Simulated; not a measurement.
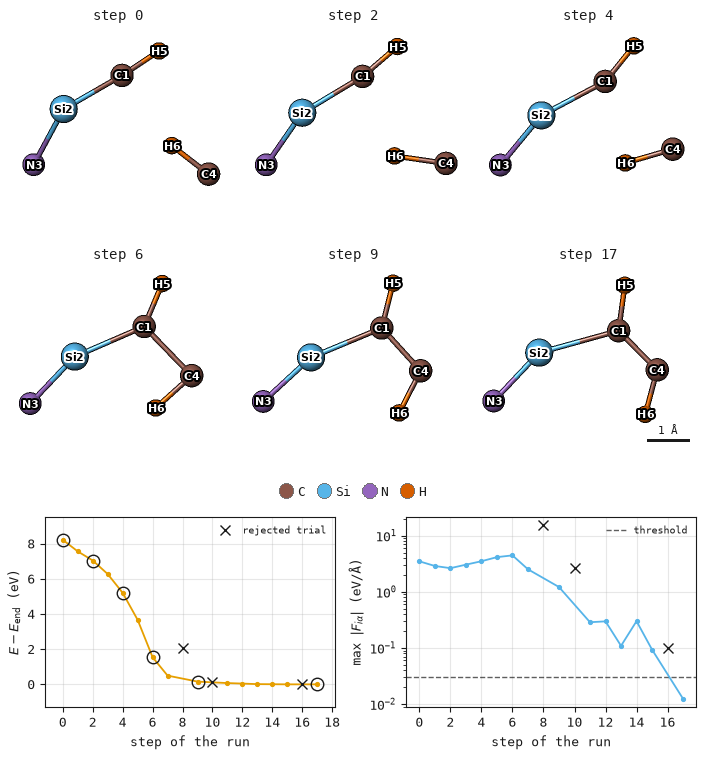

Frames of a relaxation of C₂H₂NSi (charge −1), marked on the history of the run. The picture is a ball-and-stick view, seen at a tilt.



Computed with an electronic-structure code, RKS PBE-D4/def2-SVPD. Settings: force threshold 0.03 eV/Å; at most 250 steps.

What happens along the run?

Answer. After 14 accepted moves (17 points after the start) the energy has fallen by 8.217 eV. Largest force component: 3.5 eV/Å at the start, 0.012 eV/Å at the end. The line search rejected the trial steps at points 8, 10, 16 of the run, counted from 0. The atom that moves furthest after the best rigid fit is C4 (1.16 Å). Largest moves by element: C 1.16 Å, H 0.72 Å, Si 0.53 Å, N 0.40 Å. Near-neighbour distances that change, for instance: C1–C4 3.161 → 1.329 Å, Si2–C4 3.818 → 2.895 Å, C1–Si2 1.639 → 1.998 Å, Si2–N3 1.820 → 1.609 Å. New bonds form: C1–C4 (3.16 → 1.33 Å). Bond angles that change, for instance: Si2–C1–H5 176.5° → 113.1°, C1–Si2–N3 127.8° → 149.0°. The run took 34 s on 2 threads of AMD EPYC 7R43 64-Core, with other jobs on the host. From step 0 to 2: H6 moves most (0.39 Å), energy −1.174 eV. From step 2 to 4: C4 moves most (0.39 Å), energy −1.841 eV. From step 4 to 6: C4 moves most (0.39 Å), energy −3.663 eV. From step 6 to 9: H6 moves most (0.23 Å), energy −1.383 eV. From step 9 to 17: H6 moves most (0.26 Å), energy −0.157 eV.

| step | E − E(0), eV | largest force component, eV/Å | note |
| --- | --- | --- | --- |
| 0 | 0.0000 | 3.4968 |  |
| 1 | -0.6580 | 2.8891 |  |
| 2 | -1.1741 | 2.6425 |  |
| 3 | -1.9462 | 3.0502 |  |
| 4 | -3.0152 | 3.5138 |  |
| 5 | -4.5523 | 4.1552 |  |
| 6 | -6.6783 | 4.4644 |  |
| 7 | -7.7206 | 2.5231 |  |
| 8 | -6.1505 | 15.2604 | rejected |
| 9 | -8.0608 | 1.2185 |  |
| 10 | -8.0583 | 2.6329 | rejected |
| 11 | -8.1450 | 0.2876 |  |
| 12 | -8.1735 | 0.2981 |  |
| 13 | -8.2042 | 0.1092 |  |
| 14 | -8.2104 | 0.3004 |  |
| 15 | -8.2169 | 0.0935 |  |
| 16 | -8.2163 | 0.0997 | rejected |
| 17 | -8.2174 | 0.0124 |  |
